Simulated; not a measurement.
# Electrostatic potential of CO/Ru(0001)

A slab of CO/Ru(0001) between vacuum on both sides (PBE, 7 × 7 k-points in the plane). The curve is the electrostatic potential energy of an electron, averaged over planes parallel to the surface; zero is the Fermi level.

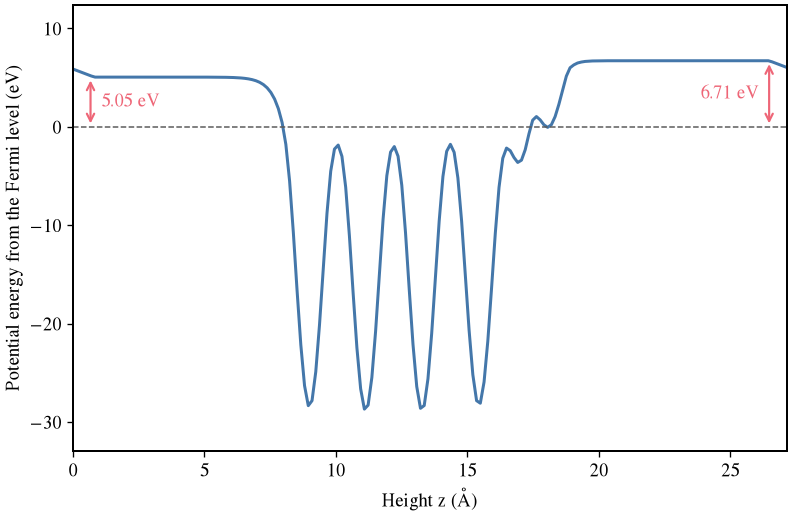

Away from the slab the potential is flat, and its height above the Fermi level is the work function: 6.71 eV on the upper face and 5.05 eV on the lower one. The difference of 1.66 eV is the step that the slab's dipole makes between its two sides. The kink at the cell's edge is the counter-step of the dipole correction. There is one CO to 12.6 Å² of surface. CO sits on the upper face alone, at bridge sites; whether it would rather sit elsewhere isn't told here. The lower face is bare. Near the atoms the curve depends on how their cores are smoothed; only its flat parts count here. With so few layers the work function can still change by about a tenth of an eV as the slab grows.

Unless a measurement is named, the values are calculated.

Cost of the run (relaxation of atoms and DOS, PBE, Ru8CO, 20 atoms, k-mesh 7×7×1, cutoff 420 eV): 16 min of wall time on 4 threads of Arm Neoverse V1, shared host.
